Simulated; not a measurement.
## Pt(111) / 2 layers Re(0001) / Pt(111): conductance against the length of the lead

Aim: how far does the length of the lead move the conductance of Pt(111) / 2 layers Re(0001) / Pt(111), and what does each rung cost?

Program: an electronic-structure code. Level of theory: plane-wave DFT, PBE, PAW files; ballistic transport by layer matching (Landauer), zero bias. Results are calculated unless marked as measured.

## (1) The starting structure

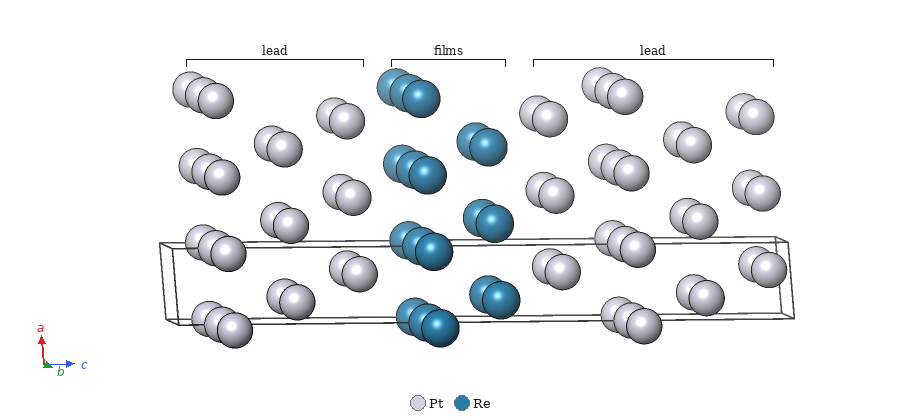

The cell as given, from the side, with the c axis across the page (platinum light grey, rhenium blue). 3×2×1 cells are drawn. Some periodic images of atoms are drawn too.

The cell holds 9 atoms: 7 Pt and 2 Re. Its edges and angles: a = 2.773 Å, b = 2.773 Å, c = 20.268 Å, α = 90.0°, β = 90.0°, γ = 120.0°. It derives from Pt and Re. Regions: lead, 7 atoms (7 Pt); films, 2 atoms (2 Re). The structure is stacked along c, and the current runs across the ab planes.

## (2) Rung 2

This rung of a ladder sets the length of the lead to 7 layers, coarser than advised. Energies from -0.27 to 0.27 eV in steps of 0.036 eV cover the slope of the Fermi function at 300 K, so the program can form a conductance.

Input file input.yaml:

```yaml
crystal:
  lattice:
    - [2.7731313745, 0.0, 0.0]
    - [-1.3865656872, 2.4016022183, 0.0]
    - [0.0, 0.0, 20.2684053048]
  atoms:
    - { symbol: Pt, position: [0.0, 0.0, 0.0558566955] }
    - { symbol: Pt, position: [0.3333333333, 0.6666666667, 0.1675700864] }
    - { symbol: Pt, position: [0.6666666667, 0.3333333333, 0.2792834774] }
    - { symbol: Re, position: [0.0, 0.0, 0.3896417387] }
    - { symbol: Re, position: [0.3333333333, 0.6666666667, 0.4986448704] }
    - { symbol: Pt, position: [0.6666666667, 0.3333333333, 0.6090031317] }
    - { symbol: Pt, position: [0.0, 0.0, 0.7207165226] }
    - { symbol: Pt, position: [0.3333333333, 0.6666666667, 0.8324299136] }
    - { symbol: Pt, position: [0.6666666667, 0.3333333333, 0.9441433045] }
kpoints:
  mp_grid: { grid: [13, 13, 2] }
hamiltonian:
  xc: pbe
scf:
  occupations: { method: fermi_dirac, width: 0.1 }
output:
  transmission:
    leads: [[0, 1]]
    kmesh: [20, 20]
    e_range: [-0.27, 0.27]
    de: 0.036
```

Started as:

```
$ dft run input.yaml --threads 4 --pin off --max-ram 8192MiB --backend cpu --events-out ev --progress --plain --runs-dir out
```

Numbers of over 12 decimals in the logs are rounded to 6 here.

The program printed:

```text
Engine: dft, aarch64-unknown-linux-gnu
Pseudopotentials: kind: paw
Pseudopotential: Pt, paw, valence charge 18, recommended cutoff 420 eV (normal), Pt.paw
Pseudopotential: Re, paw, valence charge 15, recommended cutoff 420 eV (normal), Re.paw
Functional definition: PBE
  parameter kappa = 0.804
  parameter beta = 0.066725
  exchange = pbe_x(kappa = kappa, mu = beta*pi^2/3)
  correlation = pbe_c(beta = beta)
Crystal: 9 atoms, lattice volume = 134.987 Å³
Basis set: ecut = 420 eV, 2647 PW (Γ)
Bands: 94, of which v1, the nominal top of the filled ones, is band 78 counted from 1 (77 counted from 0)
Symmetry: 12 space group operations
Space group: P-3m1 (ITA 164), of the structure as read, at distance tolerance 5.1e-5 Å
k-points: 42 of 338
Non-local potential: Pt, projectors of the file, l = 0: 3, l = 1: 2, l = 2: 2, l = 3: 1
Non-local potential: Re, projectors of the file, l = 0: 3, l = 1: 2, l = 2: 2, l = 3: 1
PAW form: soft (Blöchl's): semilocal exchange-correlation on the pseudo side does not see the compensation charge
PAW one-centre angular grid: Pt, 590 points (default); XC on 64 Gauss nodes
PAW one-centre angular grid: Re, 590 points (default); XC on 64 Gauss nodes
Initial density: superposition of atomic densities (neutral atoms: chi_scale 0, normalization atom), corrected by the library's trained network
Initial wavefunctions: pseudopotential atomic-orbital guess
Functional: x = pbe(κ = 0.804, μ = 0.219515), c = pbe(β = 0.066725)
SCF iter   1: F=—  HF=-109397.611968 eV  |F-HF|=—  |Δ(HF+E_count)|=         —  Δρ=1.21e-2  dr2=2.13e0  ethr=1.77e-3  ⟨swp⟩=5.5  Hψ=13264  notcnv=0  defer=85
preconditioner: auto → Kerker (q_TF=auto, 2.795 Å⁻¹)  [metal: Δε(μ)=0.003 eV  Ē_g=7.646 eV  σ=0.100 eV  W_gap=0.01  n_scr=60 (ndim 8)  ℏωp=29.3 eV  f_vac=0.000  D(μ)=12.91/eV (n_scr^D=152)]
SCF iter   2: F=—  HF=-109397.583519 eV  |F-HF|=—  |Δ(HF+E_count)|=   2.84e-2  Δρ=6.62e-3  dr2=8.07e-1  ethr=1.36e-3  ⟨swp⟩=1.2  Hψ=4588  notcnv=0  defer=77
SCF iter   3: F=—  HF=-109397.565920 eV  |F-HF|=—  |Δ(HF+E_count)|=   1.76e-2  Δρ=1.06e-3  dr2=1.06e-2  ethr=5.17e-4  ⟨swp⟩=1.0  Hψ=3786  notcnv=0  defer=79
SCF iter   4: F=—  HF=-109397.565324 eV  |F-HF|=—  |Δ(HF+E_count)|=   5.96e-4  Δρ=4.26e-4  dr2=3.22e-3  ethr=6.82e-6  ⟨swp⟩=1.0  Hψ=3786  notcnv=0  defer=79
SCF iter   5: F=—  HF=-109397.565135 eV  |F-HF|=—  |Δ(HF+E_count)|=   1.89e-4  Δρ=1.28e-4  dr2=7.73e-4  ethr=2.06e-6  ⟨swp⟩=1.0  Hψ=3786  notcnv=0  defer=79
SCF iter   6: F=—  HF=-109397.565127 eV  |F-HF|=—  |Δ(HF+E_count)|=   7.60e-6  Δρ=3.98e-5  dr2=1.13e-4  ethr=4.96e-7  ⟨swp⟩=1.0  Hψ=3786  notcnv=0  defer=79
SCF iter   7: F=—  HF=-109397.565129 eV  |F-HF|=—  |Δ(HF+E_count)|=   1.62e-6  Δρ=9.88e-6  dr2=3.11e-6  ethr=7.21e-8  ⟨swp⟩=1.0  Hψ=3786  notcnv=0  defer=79
SCF iter   8: F=—  HF=-109397.565137 eV  |F-HF|=—  |Δ(HF+E_count)|=   8.33e-6  Δρ=2.68e-6  dr2=7.96e-8  ethr=6.41e-11  ⟨swp⟩=6.5  Hψ=10252  notcnv=0
SCF iter   9: F=-109397.565137 eV  HF=-109397.565137 eV  |F-HF|=6.11e-10  |Δ(HF+E_count)|=   1.66e-9  Δρ=5.66e-7  dr2=9.12e-10  ethr=5.10e-11  ⟨swp⟩=1.0  Hψ=7904  notcnv=0
SCF 1 converged in 9 iterations: F = -109397.565137 eV  dr2 = 9.12e-10
  greatest PAW one-centre occupation: 1.000 electrons in one spin orbital (limit 2), on the Pt atom at site 5 (counted from 0), in its partial waves of l = 0
transmission: 164 of 1628 steps passed
transmission: 327 of 1628 steps passed
[...]
transmission: 1628 of 1628 steps passed
SCF converged after 9 iterations
Free energy (F): -109397.565137 eV
Harris-Foulkes:  -109397.565137 eV  (|F-HF|=6.11e-10)
Internal energy: -109397.160169 eV  (E = F + TS)
E sigma→0 (E₀):  -109397.362653 eV
Entropy (-TS):   -0.404968 eV (-44.996 meV/atom)
Fermi energy:    23.653936 eV
--- Per-component energies (eV) ---
  E_band       = -1038.834870
  E_kinetic    = 5550.534426
  E_local      = -12550.889986  (includes V_loc(G=0)·N_el)
  E_nonlocal   = 1495.203657
  E_hartree    = 4752.339193
  E_xc         = -2643.366345
  E_vxc        = -2732.188239  (∫ρ·V_xc dr)
  E_paw        = -83495.962514  (= ΣΔE_a)
  E_vpaw       = -2306.172883  (= ΣTr[D̂ρ^β])
  E_aug_tail   = 0.001241  (compensation charges beyond the density's cutoff)
  E_ewald      = -22505.019842
  E_smearing   = -0.404968  (= −TS)
  E_closure    = 0.000000  (closes the sum)
  Σ components = -109397.565137   (vs F -109397.565137, Δ=0.00e0)
--- Band table (eV; the first three rows and the last of 42) ---
  k-point 0: bands = [... 74 lower, 22.2577, 22.2577, 22.3553, 22.3553, 22.7240, 22.8980, 22.9253, 22.9253, ... 12 higher]
  k-point 1: bands = [... 74 lower, 21.9889, 22.2187, 22.2187, 22.5877, 22.5877, 22.6290, 22.6290, 23.2330, ... 12 higher]
  k-point 2: bands = [... 74 lower, 22.0561, 22.1411, 22.2751, 22.3001, 22.6039, 22.6415, 22.7775, 23.1599, ... 12 higher]
  k-point 41: bands = [... 74 lower, 23.4460, 23.5771, 23.6097, 23.6576, 24.4376, 25.8333, 26.3439, 27.3637, ... 12 higher]
--- Transmission ---
  basis      : 61 plane waves across, 37 finite elements along
  points     : 44, standing for a mesh of 20 x 20
  filling    : by the input's occupations and mesh, since the crystals that have channels conduct as metals do. If one of these is a semiconductor, that mesh has misplaced its level
  energies   : 16 from -0.270000 to 0.270000 eV about the Fermi level, 0.036000 eV apart; the leads are filled to 0.000000 eV, and channels, transmission and decay are at 0.018000 eV
  crystal 0  : Pt1, at the sites [0, 1], period 2.2643 Å, over 15.85 Å; its Hamiltonian steps by up to 3.5 meV
    offset         : up to 0.0000 Å between an atom of the period and one for which it stands
    filled         : 3.9 meV under the level at which it is neutral
    channels       : 1.722500e0 a spin
    conductance    : 2.0256e15 S/m² at 300 K; may be off by some 0.0 % by where its bands' edges are placed, 5.6 % from the k-mesh, 0.6 % from the distance to neutral
    slowest decay  : 0.1260 /Å at (0.3500, 0.3000)
  junction   : crystal 0 to crystal 0, -0.70 to 17.31 Å
    transmission   : 6.807175e-1 a spin
    conductance    : 8.1987e14 S/m² at 300 K (8.4859e14 on every other point, 8.0781e14 on every other energy)
    error estimate : 1.5 % from the energy spacing and 1.0 % from band edges of the leads and from resonances (wavevectors taken as independent; lower de), 8.9 % from the k-mesh, 3.1 % from the steps of its leads' Hamiltonians or their offsets (lay more layers), 0.4 % from the distance to neutral
    resistance     : 7.2700e-4 Ω µm² beyond half of each lead's own
```

Wall time 29 s (4 threads of Arm Neoverse V2, shared host); peak memory 0.76 GiB; 1.7 min of CPU time.

Reading the cycles: dr2 is the Hartree energy of the density residual (eV), the measure of convergence; HF is the Harris–Foulkes estimate of the energy, which meets the free energy F at convergence.

The run finished; it serves as a test, and its numbers are not taken as the result.

## (3) Rung 3

System of this step: Pt(111) / 2 layers Re(0001) / Pt(111). The cell holds 12 atoms: 10 Pt and 2 Re. Cell: a = 2.773 Å, b = 2.773 Å, c = 27.061 Å, α = 90.0°, β = 90.0°, γ = 120.0°. It derives from Pt and Re. Regions: lead, 10 atoms (10 Pt); films, 2 atoms (2 Re). The structure is stacked along c, and the current runs across the ab planes.

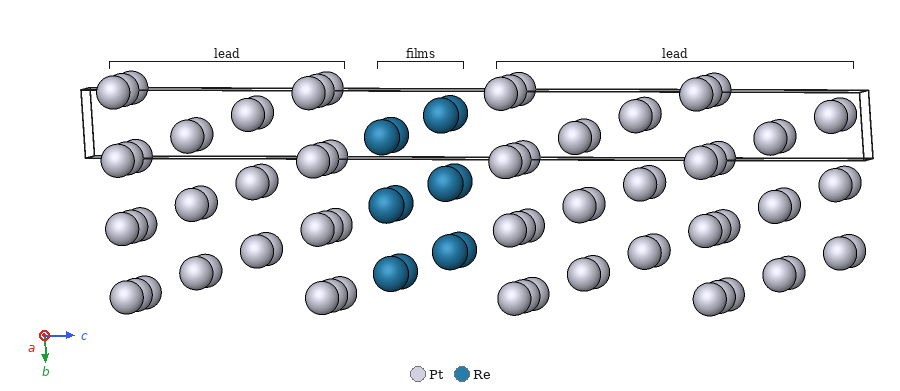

The cell of this step (platinum light grey, rhenium blue). 2×3×1 cells are drawn. Some periodic images of atoms are drawn too.

Input file input.yaml:

```yaml
crystal:
  lattice:
    - [2.7731313745, 0.0, 0.0]
    - [-1.3865656872, 2.4016022183, 0.0]
    - [0.0, 0.0, 27.061162162]
  atoms:
    - { symbol: Pt, position: [0.0, 0.0, 0.0418358286] }
    - { symbol: Pt, position: [0.3333333333, 0.6666666667, 0.1255074859] }
    - { symbol: Pt, position: [0.6666666667, 0.3333333333, 0.2091791432] }
    - { symbol: Pt, position: [0.0, 0.0, 0.2928508004] }
    - { symbol: Re, position: [0.3333333333, 0.6666666667, 0.3755074859] }
    - { symbol: Re, position: [0.6666666667, 0.3333333333, 0.4571491996] }
    - { symbol: Pt, position: [0.0, 0.0, 0.539805885] }
    - { symbol: Pt, position: [0.3333333333, 0.6666666667, 0.6234775423] }
    - { symbol: Pt, position: [0.6666666667, 0.3333333333, 0.7071491996] }
    - { symbol: Pt, position: [0.0, 0.0, 0.7908208568] }
    - { symbol: Pt, position: [0.3333333333, 0.6666666667, 0.8744925141] }
    - { symbol: Pt, position: [0.6666666667, 0.3333333333, 0.9581641714] }
kpoints:
  mp_grid: { grid: [13, 13, 1] }
hamiltonian:
  xc: pbe
scf:
  occupations: { method: fermi_dirac, width: 0.1 }
output:
  transmission:
    leads: [[0, 1]]
    kmesh: [20, 20]
    e_range: [-0.27, 0.27]
    de: 0.036
```

The program printed:

```text
[...]
Crystal: 12 atoms, lattice volume = 180.226 Å³
Basis set: ecut = 420 eV, 3547 PW (Γ)
Bands: 126, of which v1, the nominal top of the filled ones, is band 105 counted from 1 (104 counted from 0)
Symmetry: 12 space group operations
[...]
k-points: 21 of 169
[...]
SCF iter   1: F=—  HF=-146966.673441 eV  |F-HF|=—  |Δ(HF+E_count)|=         —  Δρ=1.05e-2  dr2=3.39e0  ethr=1.77e-3  ⟨swp⟩=5.4  Hψ=8643  notcnv=0  defer=82
[...]
SCF iter   9: F=-146966.628633 eV  HF=-146966.628633 eV  |F-HF|=1.14e-8  |Δ(HF+E_count)|=  5.53e-10  Δρ=7.00e-7  dr2=1.19e-8  ethr=4.76e-11  ⟨swp⟩=7.3  Hψ=6022  notcnv=0
SCF 1 converged in 9 iterations: F = -146966.628633 eV  dr2 = 1.19e-8
[...]
transmission: 222 of 2200 steps passed
transmission: 440 of 2200 steps passed
[...]
transmission: 2200 of 2200 steps passed
SCF converged after 9 iterations
Free energy (F): -146966.628633 eV
[...]
Internal energy: -146966.043007 eV  (E = F + TS)
E sigma→0 (E₀):  -146966.335820 eV
Entropy (-TS):   -0.585625 eV (-48.802 meV/atom)
Fermi energy:    23.588312 eV
[...]
--- Band table (eV; the first three rows and the last of 21) ---
  k-point 0: bands = [... 101 lower, 22.1472, 22.2220, 22.3191, 22.3191, 22.3385, 22.3385, 22.8437, 22.8437, ... 17 higher]
  k-point 1: bands = [... 101 lower, 22.1304, 22.1334, 22.2168, 22.3248, 22.3257, 22.6098, 22.6775, 22.7526, ... 17 higher]
  k-point 2: bands = [... 101 lower, 22.0741, 22.2756, 22.4191, 22.4474, 22.4836, 22.7199, 22.9937, 23.1303, ... 17 higher]
  k-point 20: bands = [... 101 lower, 23.4721, 23.5427, 23.5681, 23.6111, 24.3743, 25.7705, 26.2809, 27.2349, ... 17 higher]
--- Transmission ---
  basis      : 61 plane waves across, 50 finite elements along
  points     : 44, standing for a mesh of 20 x 20
[...]
filled         : 3.7 meV over the level at which it is neutral
    channels       : 1.722500e0 a spin
[...]
slowest decay  : 0.1329 /Å at (0.3500, 0.3000)
  junction   : crystal 0 to crystal 0, -1.57 to 23.23 Å
    transmission   : 6.908668e-1 a spin
[...]
resistance     : 7.2765e-4 Ω µm² beyond half of each lead's own
```

Elapsed: 33 s, on 4 threads; peak memory 0.89 GiB.

This step gave:

| Item | Value |
| --- | --- |
| free energy | -146966.6286 eV |
| energy at zero smearing | -146966.3358 eV |
| Fermi energy | 23.59 eV |
| cell area | 6.660 Å² |
| step of the lead's potential | 3.6 meV |
| ballistic conductance of the lead | 2.00e15 S/m² |
| estimated errors of the lead's conductance | 0, 5.8, 0.5 % (band edges, k-mesh, distance from neutral) |
| lead conductance per cell | 1.716 G₀ |
| conductance of the junction | 8.14e14 S/m² |
| junction conductance per cell | 0.7001 G₀ |
| estimated errors of the junction's conductance | 0.9, 0.8, 9.1, 2.9, 0.3 % (energy step, band edges, k-mesh, leads' steps, distance from neutral) |
| area resistance that the stack adds (contact term taken off, spin by spin) | 0.7277 fΩ m² |

Per spin. Table of transmission, zone mean by energy, zero at the Fermi level:

| energy (eV) | transmission, zone mean |
| --- | --- |
| -0.270 | 0.817 |
| -0.234 | 0.805 |
| -0.198 | 0.794 |
| -0.162 | 0.787 |
| -0.126 | 0.767 |
| -0.090 | 0.753 |
| -0.054 | 0.696 |
| -0.018 | 0.736 |
| 0.018 | 0.691 |
| 0.054 | 0.664 |
| 0.090 | 0.656 |
| 0.126 | 0.633 |
| 0.162 | 0.590 |
| 0.198 | 0.535 |
| 0.234 | 0.518 |
| 0.270 | 0.499 |

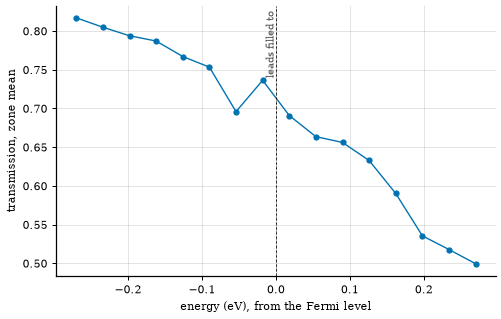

Transmission, zone mean against energy.

The lead's potential steps by 3.6 meV from period to period, small in itself. The program estimates the junction's conductance to 9.1 % from the k-mesh, 0.3 % from the leads' distance from neutral and 2.9 % from their steps.

## (4) Rung 4

This rung of a ladder sets the length of the lead to 13 layers.

System of this step: Pt(111) / 2 layers Re(0001) / Pt(111). The cell holds 15 atoms: 13 Pt and 2 Re. Cell: a = 2.773 Å, b = 2.773 Å, c = 33.854 Å, α = 90.0°, β = 90.0°, γ = 120.0°. It derives from Pt and Re. Regions: lead, 13 atoms (13 Pt); films, 2 atoms (2 Re). The structure is stacked along c, and the current runs across the ab planes.

Input file input.yaml:

```yaml
crystal:
  lattice:
    - [2.7731313745, 0.0, 0.0]
    - [-1.3865656872, 2.4016022183, 0.0]
    - [0.0, 0.0, 33.8539190191]
  atoms:
    - { symbol: Pt, position: [0.0, 0.0, 0.0334415092] }
    - { symbol: Pt, position: [0.3333333333, 0.6666666667, 0.1003245275] }
    - { symbol: Pt, position: [0.6666666667, 0.3333333333, 0.1672075458] }
    - { symbol: Pt, position: [0.0, 0.0, 0.2340905641] }
    - { symbol: Pt, position: [0.3333333333, 0.6666666667, 0.3009735824] }
    - { symbol: Pt, position: [0.6666666667, 0.3333333333, 0.3678566007] }
    - { symbol: Re, position: [0.0, 0.0, 0.4339283004] }
    - { symbol: Re, position: [0.3333333333, 0.6666666667, 0.4991886813] }
    - { symbol: Pt, position: [0.6666666667, 0.3333333333, 0.565260381] }
    - { symbol: Pt, position: [0.0, 0.0, 0.6321433993] }
    - { symbol: Pt, position: [0.3333333333, 0.6666666667, 0.6990264176] }
    - { symbol: Pt, position: [0.6666666667, 0.3333333333, 0.7659094359] }
    - { symbol: Pt, position: [0.0, 0.0, 0.8327924542] }
    - { symbol: Pt, position: [0.3333333333, 0.6666666667, 0.8996754725] }
    - { symbol: Pt, position: [0.6666666667, 0.3333333333, 0.9665584908] }
kpoints:
  mp_grid: { grid: [13, 13, 1] }
hamiltonian:
  xc: pbe
scf:
  occupations: { method: fermi_dirac, width: 0.1 }
output:
  transmission:
    leads: [[0, 1]]
    kmesh: [20, 20]
    e_range: [-0.27, 0.27]
    de: 0.036
```

The program printed:

```text
[...]
Crystal: 15 atoms, lattice volume = 225.466 Å³
Basis set: ecut = 420 eV, 4433 PW (Γ)
Bands: 159, of which v1, the nominal top of the filled ones, is band 132 counted from 1 (131 counted from 0)
Symmetry: 12 space group operations
[...]
k-points: 21 of 169
[...]
--- Transmission ---
  basis      : 61 plane waves across, 62 finite elements along
  points     : 44, standing for a mesh of 20 x 20
[...]
filled         : 7.4 meV over the level at which it is neutral
    channels       : 1.662500e0 a spin
[...]
slowest decay  : 0.1360 /Å at (0.3500, 0.3000)
  junction   : crystal 0 to crystal 0, -0.70 to 30.89 Å
    transmission   : 6.904980e-1 a spin
[...]
resistance     : 7.2682e-4 Ω µm² beyond half of each lead's own
[key lines of the parts left out:]
SCF converged after 9 iterations
Free energy (F): -184535.715057 eV
Fermi energy:    23.554527 eV
```

Wall time 41 s (4 threads); peak memory 1.2 GiB; 2.4 min of CPU time.

Numbers from this step:

| Quantity | Value |
| --- | --- |
| free energy | -184535.7151 eV |
| energy at zero smearing | -184535.3462 eV |
| Fermi energy | 23.55 eV |
| step of the lead's potential | 0.9 meV |
| ballistic conductance of the lead | 1.98e15 S/m² |
| estimated errors of the lead's conductance | 0, 5.9, 1.1 % (band edges, k-mesh, distance from neutral) |
| lead conductance per cell | 1.705 G₀ |
| conductance of the junction | 8.12e14 S/m² |
| junction conductance per cell | 0.6980 G₀ |
| estimated errors of the junction's conductance | 1.5, 0.8, 9.2, 0.7, 0.5 % (energy step, band edges, k-mesh, leads' steps, distance from neutral) |
| area resistance that the stack adds (contact term taken off, spin by spin) | 0.7268 fΩ m² |

The conductance of the junction is 8.1e14 S/m², 0.30 % under the 8.1e14 S/m² of the last finished run, within the error estimates, leads' steps apart, of 9.1 and 9.2 %.

[end of part 1 of 2]

[Logs are printed without paths, hosts, clocks, repeated set-up lines and the standing remarks that a program may print on its own settings, such as how far it seeks lower states.]

[Hosts, paths, dates, database ids (printed as entryN), source tags and the programs' standing remarks are cut or masked in the printed files.]
